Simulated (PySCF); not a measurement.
C7H13B: NMR shielding calculation

System: C7H13B.
Method: GIAO mPW1PW91/pcSseg-1 NMR shielding, non-relativistic, gas phase (PySCF 2.14.0).

The geometry comes from this level: PBE0-D3(BJ)/def2-SVP. It belongs to a series of runs on one base structure; here: H on C replaced by vinyl. Figures and captions count atoms from 1; the log counts them from 0 in places.

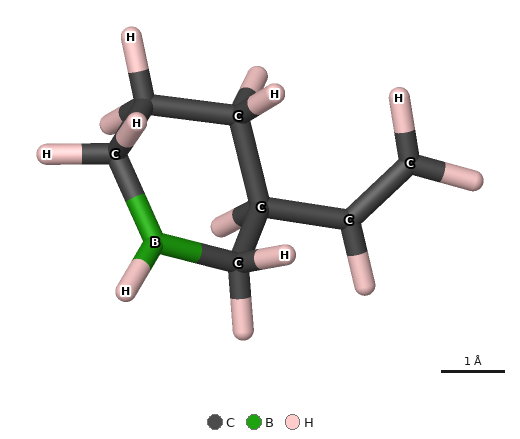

Figure 1. The structure as given in the input (stick view, seen at a tilt). Bond lengths as drawn: B–C 1.56 Å, B–H 1.21 Å, C–C 1.33 to 1.54 Å and C–H 1.09 to 1.11 Å.

Input file
```
{"job": {"kind": "nmr", "xc": "mPW1PW91", "basis": "pcSseg-1", "pop": false}, "charge": 0, "multiplicity": 1}
C      2.735490     0.659261     1.034097
C      2.099909     0.605216    -0.137877
C      0.620649     0.481445    -0.364532
C      0.307867    -0.759619    -1.219850
B     -1.193376    -1.195117    -1.269674
C     -2.181561    -0.699834    -0.165242
C     -1.717412     0.527470     0.619227
C     -0.220049     0.502265     0.910146
H      3.825171     0.732314     1.078909
H      2.204761     0.633414     1.989793
H      2.700629     0.630841    -1.057037
H      0.320455     1.364648    -0.963654
H      0.796216    -1.649065    -0.760200
H      0.767667    -0.698715    -2.221089
H     -1.555656    -2.016230    -2.088534
H     -2.222144    -1.587081     0.507517
H     -3.217392    -0.605031    -0.531646
H     -2.278846     0.629390     1.562706
H     -1.946644     1.437691     0.036746
H      0.054303     1.378856     1.519004
H      0.025435    -0.386529     1.521502
```

The first line tells a small driver script what to run in PySCF; the rest is the geometry in Å.

Run on 1 CPU thread, shared host.

Launch command:
```bash
OMP_NUM_THREADS=1 python <driver script> task.json out
```

The program's output
```
coarse grid: 16752 points
cycle   1  E = -299.1787528260  dE =  7.660e-01  |g| = 4.708e-01  |ddm| = 3.968e+00
cycle   2  E = -299.1688179807  dE =  9.935e-03  |g| = 5.235e-01  |ddm| = 9.201e-01
cycle   3  E = -299.2412670623  dE = -7.245e-02  |g| = 5.084e-02  |ddm| = 5.301e-01
cycle   4  E = -299.2417519466  dE = -4.849e-04  |g| = 2.355e-02  |ddm| = 7.600e-02
cycle   5  E = -299.2418787505  dE = -1.268e-04  |g| = 7.516e-03  |ddm| = 2.522e-02
cycle   6  E = -299.2418912903  dE = -1.254e-05  |g| = 2.942e-03  |ddm| = 8.342e-03
cycle   7  E = -299.2418934952  dE = -2.205e-06  |g| = 3.118e-04  |ddm| = 2.601e-03
final grid: 159504 points
cycle   8  E = -299.2919588600  dE = -6.849e-05  |g| = 6.245e-03  |ddm| = 5.193e-02
cycle   9  E = -299.2919552266  dE =  3.633e-06  |g| = 7.376e-03  |ddm| = 1.315e-02
cycle  10  E = -299.2919694709  dE = -1.424e-05  |g| = 7.156e-04  |ddm| = 7.173e-03
cycle  11  E = -299.2919695696  dE = -9.871e-08  |g| = 3.561e-04  |ddm| = 9.706e-04
cycle  12  E = -299.2919695997  dE = -3.016e-08  |g| = 1.078e-04  |ddm| = 3.522e-04
cycle  13  E = -299.2919696025  dE = -2.778e-09  |g| = 2.730e-05  |ddm| = 1.122e-04
cycle  14  E = -299.2919696027  dE = -1.845e-10  |g| = 2.299e-06  |ddm| = 2.633e-05
```

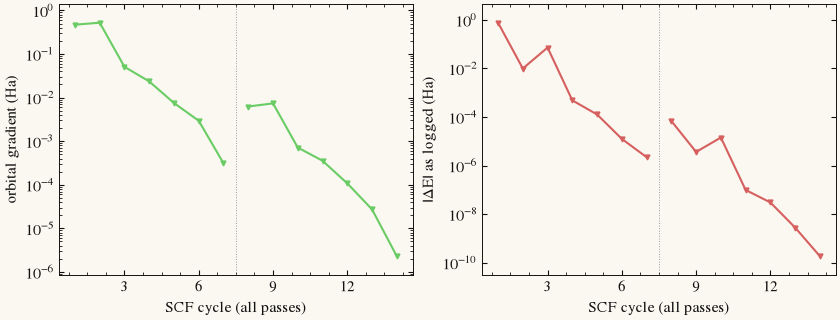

Figure 2. Convergence of the self-consistent field: orbital gradient and size of the energy change against the SCF cycle. The dotted line marks the change from a coarse to the final integration grid. The first 7 cycles use a coarse grid, the final grid takes over at cycle 8, and the field converges after 14 cycles in all.

```
converged SCF energy = -299.2919696027

GIAO shielding tensors (ppm)
atom      isotropic    diamagn.    paramagn.     s11        s22        s33       span
  0 C       67.091     254.717    -187.626    -43.108     77.361    167.019    210.128
  1 C       27.704     254.859    -227.155    -98.234     36.753    144.592    242.825
  2 C      144.651     247.395    -102.744    128.130    148.395    157.427     29.296
  3 C      146.244     251.963    -105.719    118.369    153.224    167.139     48.770
  4 B       14.379     188.661    -174.282    -67.358     -9.153    119.647    187.006
  5 C      153.490     251.258     -97.768    127.383    153.967    179.122     51.738
  6 C      158.327     245.051     -86.723    151.125    154.824    169.033     17.908
  7 C      153.111     249.512     -96.401    147.089    154.714    157.530     10.442
  8 H       26.121      27.473      -1.351     23.952     24.815     29.597      5.645
  9 H       26.151      32.364      -6.213     23.103     24.155     31.195      8.092
 10 H       25.066      30.417      -5.351     23.157     23.838     28.202      5.045
 11 H       29.356      32.782      -3.426     26.105     27.942     34.022      7.917
 12 H       30.837      31.176      -0.338     27.151     29.307     36.053      8.901
 13 H       29.122      30.777      -1.655     24.849     27.645     34.874     10.025
 14 H       23.774      28.536      -4.762     19.869     25.636     25.817      5.948
 15 H       30.563      29.302       1.261     25.908     29.102     36.679     10.772
 16 H       29.260      28.219       1.041     24.618     27.650     35.511     10.893
 17 H       29.430      29.590      -0.160     23.965     28.154     36.172     12.207
 18 H       29.881      30.674      -0.793     25.721     28.570     35.353      9.632
 19 H       29.481      32.882      -3.401     24.158     29.451     34.834     10.677
 20 H       30.292      33.775      -3.483     26.194     30.098     34.584      8.390
```

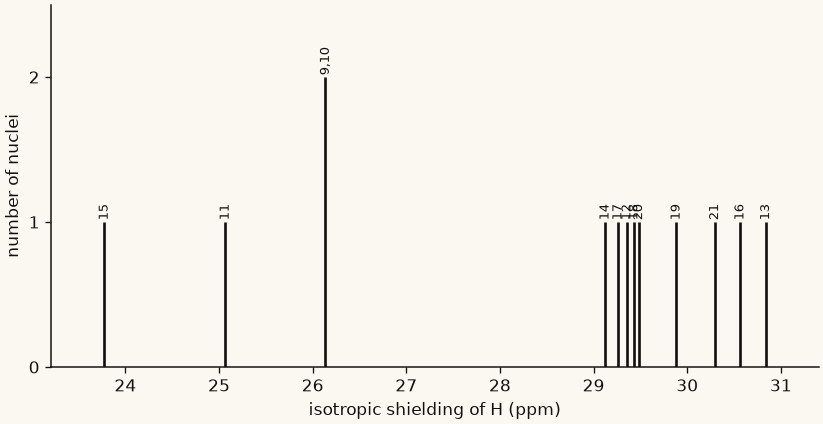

Figure 3. Isotropic shieldings of the hydrogen nuclei in this fixed geometry, labelled by atom number; shielding grows to the right, so chemical shift grows to the left. The least shielded is H15 (23.8 ppm), the most shielded H13 (30.8 ppm).

Key numbers

| quantity | value |
| --- | --- |
| outcome | converged |
| total energy | −299.291970 hartree |
| HOMO | −7.30 eV |
| LUMO | −0.72 eV |
| dipole moment | 0.32 D |
| isotropic shielding, C | 27.7 to 158.3 ppm |
| isotropic shielding, B | 14.4 ppm |
| isotropic shielding, H | 23.8 to 30.8 ppm |
| wall time | 83 s |
| peak memory | 0.93 GiB |

Hardware used: one thread of Intel Xeon at 2.5 GHz. The machine was shared with other jobs.
